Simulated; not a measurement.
Single-point calculation, with input and output: NaCl

System: NaCl (2 atoms in the cell).
Method: DFT, LDA, dispersion d3bj, plane waves, PAW, no spin polarisation.

Figures and captions count atoms from 1; the log counts them from 0 in places.

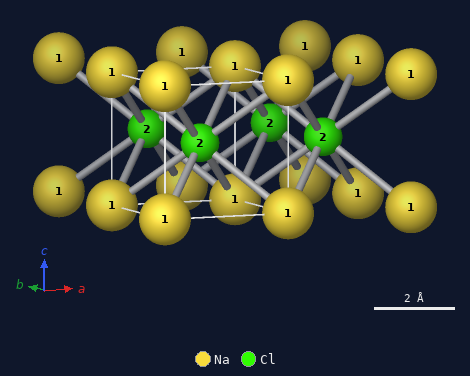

*The structure as given in the input (ball-and-stick view of the cell of the calculation, repeated 2 × 2 × 1, seen slightly off an axis; atoms are numbered from 1 in the order of the input).*

The input:
```yaml
crystal:
  lattice:
    - [3.3684, 0.0, 0.0]
    - [0.0, 3.3684, 0.0]
    - [0.0, 0.0, 3.3684]
  atoms:
    - { symbol: Na, position: [0.0, 0.0, 0.0] }
    - { symbol: Cl, position: [0.5, 0.5, 0.5] }
basis:
  ecutwfc: 420
kpoints:
  mp_grid: { grid: [4, 4, 4] }
hamiltonian:
  xc: lda
  dispersion: d3bj
scf:
  occupations: { method: gaussian, width: 0.02 }
output:
  forces: true
  eigenvalues: true
  stress: true
```

Run on 1 thread of an x86-64 CPU, shared host.

Run as:
```bash
dft run input.yaml --threads 1 --pin off --max-ram 1228MiB --backend cpu --events-out ev --progress --plain --runs-dir out
```

The program's output:
```
Warning: the engine holds no damping parameters fitted to this dispersion correction and functional, so the run takes those fitted to pbe (hamiltonian.dispersion, under Limitations)
Engine: dft, x86_64-unknown-linux-gnu
Pseudopotentials: kind: paw
Pseudopotential: Na, paw, valence charge 9, recommended cutoff 420 eV (normal), Na.paw
Pseudopotential: Cl, paw, valence charge 7, recommended cutoff 420 eV (normal), Cl.paw
Functional definition: SPW92
  exchange = slater_x
  correlation = pw_c
Crystal: 2 atoms, lattice volume = 38.218 Å³
Basis set: ecut = 420 eV, 739 PW (Γ)
Bands: 12, of which v1, the nominal top of the filled ones, is band 8 counted from 1 (7 counted from 0)
Symmetry: 48 space group operations
Space group: Pm-3m (ITA 221), of the structure as read, at distance tolerance 3.4e-5 Å
k-points: 10 of 64
Non-local potential: Na, projectors of the file, l = 0: 3, l = 1: 2, l = 2: 1
Non-local potential: Cl, projectors of the file, l = 0: 2, l = 1: 2, l = 2: 2
PAW form: soft (Blöchl's): semilocal exchange-correlation on the pseudo side does not see the compensation charge
PAW frozen core: Na, regenerated for the run's functional, and the local potential with it (the file was generated under x = pbe(κ = 0.804, μ = 0.2195149727645171), c = pbe(β = 0.06672455060314922))
PAW frozen core: Cl, regenerated for the run's functional, and the local potential with it (the file was generated under x = pbe(κ = 0.804, μ = 0.2195149727645171), c = pbe(β = 0.06672455060314922))
PAW one-centre angular grid: Na, 110 points (default); XC on 64 Gauss nodes
PAW one-centre angular grid: Cl, 110 points (default); XC on 64 Gauss nodes
Initial density: superposition of atomic densities (neutral atoms: chi_scale 0, normalization atom), corrected by the library's trained network
Initial wavefunctions: pseudopotential atomic-orbital guess
Functional: x = slater, c = lda
SCF iter   1: F=—  HF=-2514.564469 eV  |F-HF|=—  |Δ(HF+E_count)|=         —  Δρ=7.69e-3  dr2=1.45e-2  ethr=1.77e-3  ⟨swp⟩=6.0  Hψ=705  notcnv=0
preconditioner: auto → none  [insulator: Δε(μ)=3.895 eV  Ē_g=21.121 eV  σ=0.020 eV  W_gap=1.00  n_scr=6 (ndim 8)  ℏωp=22.5 eV  f_vac=0.001  D(μ)=0.00/eV (n_scr^D=0)  ε∞_Penn≈2.1]
SCF iter   2: F=—  HF=-2514.555863 eV  |F-HF|=—  |Δ(HF+E_count)|=   8.61e-3  Δρ=2.71e-3  dr2=2.18e-3  ethr=9.05e-5  ⟨swp⟩=2.0  Hψ=311  notcnv=0
SCF iter   3: F=—  HF=-2514.555183 eV  |F-HF|=—  |Δ(HF+E_count)|=   6.80e-4  Δρ=8.95e-4  dr2=2.40e-4  ethr=1.36e-5  ⟨swp⟩=2.1  Hψ=188  notcnv=0
SCF iter   4: F=—  HF=-2514.555093 eV  |F-HF|=—  |Δ(HF+E_count)|=   8.95e-5  Δρ=2.17e-4  dr2=1.57e-5  ethr=1.50e-6  ⟨swp⟩=2.0  Hψ=160  notcnv=0
SCF iter   5: F=—  HF=-2514.555085 eV  |F-HF|=—  |Δ(HF+E_count)|=   8.22e-6  Δρ=9.12e-5  dr2=3.19e-6  ethr=9.78e-8  ⟨swp⟩=1.0  Hψ=120  notcnv=0
SCF iter   6: F=—  HF=-2514.555084 eV  |F-HF|=—  |Δ(HF+E_count)|=   9.65e-7  Δρ=1.85e-5  dr2=1.50e-7  ethr=1.99e-8  ⟨swp⟩=1.6  Hψ=137  notcnv=0
SCF iter   7: F=-2514.555084 eV  HF=-2514.555084 eV  |F-HF|=3.40e-10  |Δ(HF+E_count)|=   4.44e-8  Δρ=1.71e-6  dr2=7.48e-10  ethr=6.25e-10  ⟨swp⟩=4.0  Hψ=340  notcnv=0
SCF 1 converged in 7 iterations: F = -2514.555084 eV  dr2 = 7.48e-10
  greatest PAW one-centre occupation: 0.999 electrons in one spin orbital (limit 2), on the Na atom at site 0 (counted from 0), in its partial waves of l = 0
```

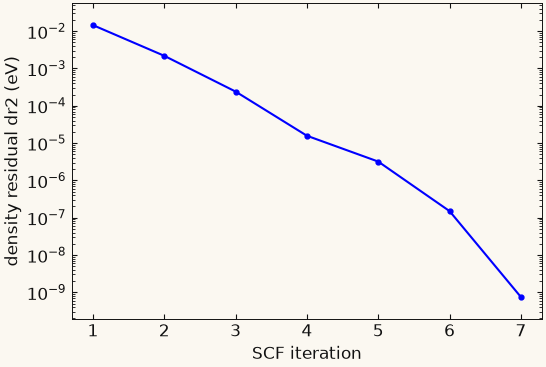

*Convergence of the self-consistent field: density residual dr2 against the SCF iteration.*

The residual falls at every step.

```
SCF converged after 7 iterations
Free energy (F): -2514.555084 eV
Harris-Foulkes:  -2514.555084 eV  (|F-HF|=3.40e-10)
Internal energy: -2514.555084 eV  (E = F + TS)
E sigma→0 (E₀):  -2514.555084 eV
Fermi energy:    5.234525 eV
--- Per-component energies (eV) ---
  E_band       = -215.660221
  E_kinetic    = 283.431804
  E_local      = -1415.582245  (includes V_loc(G=0)·N_el)
  E_nonlocal   = 146.834907
  E_hartree    = 490.323879
  E_xc         = -145.063150
  E_vxc        = -172.405565  (∫ρ·V_xc dr)
  E_paw        = -869.948813  (= ΣΔE_a)
  E_vpaw       = -38.587404  (= ΣTr[D̂ρ^β])
  E_aug_tail   = 0.000069  (compensation charges beyond the density's cutoff)
  E_ewald      = -1004.376992
  E_disp       = -0.505926  (pairwise vdW)
  E_core_change = 0.331382  (= ΣΔE_core)
  E_smearing   = -0.000000  (= −TS)
  E_closure    = 0.000000  (closes the sum)
  Σ components = -2514.555084   (vs F -2514.555084, Δ=0.00e0)
--- Forces (eV/Å), atoms counted from 1 ---
  atom   1  Na    -0.00000000     0.00000000    -0.00000000
  atom   2  Cl     0.00000000     0.00000000     0.00000000
  max |Σ_I F_I| component: 1.13e-30 eV/Å
--- Stress (GPa, compression-positive) ---
       -1.928548       0.000000       0.000000
        0.000000      -1.928548      -0.000000
        0.000000      -0.000000      -1.928548
  P = ⅓ Tr σ = -1.9285 GPa (-19.285 kbar)
--- Band table (eV; the first three rows and the last of 10) ---
  k-point 0: bands = ["-46.2568", "-18.7423", "-18.7423", "-18.7423", "-10.5518", "2.6207", "2.6207", "2.6207", "7.2328", "11.2853", "11.2853", "18.9940"]
  k-point 1: bands = ["-46.2553", "-18.7768", "-18.7392", "-18.7392", "-10.3122", "0.8644", "2.7590", "2.7590", "8.6643", "11.9999", "12.5995", "16.2486"]
  k-point 2: bands = ["-46.2538", "-18.8108", "-18.7361", "-18.7361", "-10.0468", "-0.3818", "2.9066", "2.9066", "10.1360", "12.2855", "13.3288", "14.9490"]
  k-point 9: bands = ["-46.2481", "-18.7841", "-18.7841", "-18.7841", "-9.3118", "0.9454", "0.9454", "0.9454", "9.9447", "9.9447", "9.9447", "15.4429"]
```

Key numbers:

- outcome: converged
- space group (tolerance 0.01 Å): Pm-3m (221)
- electrons treated: 16
- free energy: −2514.5551 eV
- Fermi energy: 5.235 eV
- gap on the k-point mesh: 4.00 eV
- pressure: −1.93 GPa
- largest force (length of the vector): under 0.001 eV/Å
- peak memory: 0.42 GiB

Remarks:

Settings chosen away from the usual ones: hamiltonian.dispersion set to d3bj; kpoints.mp_grid.grid set to [4, 4, 4] (from [8, 8, 8]). These settings are looser than, or depart from, a standard set-up, so the numbers are not reference values for this system. Notes on the run: the dispersion correction has no parameters fitted for this combination and takes those fitted for PBE.

Timing: the run behind this (2 atoms in its input) needed 0.33 s on one thread (processor not recorded). The program was a development build.
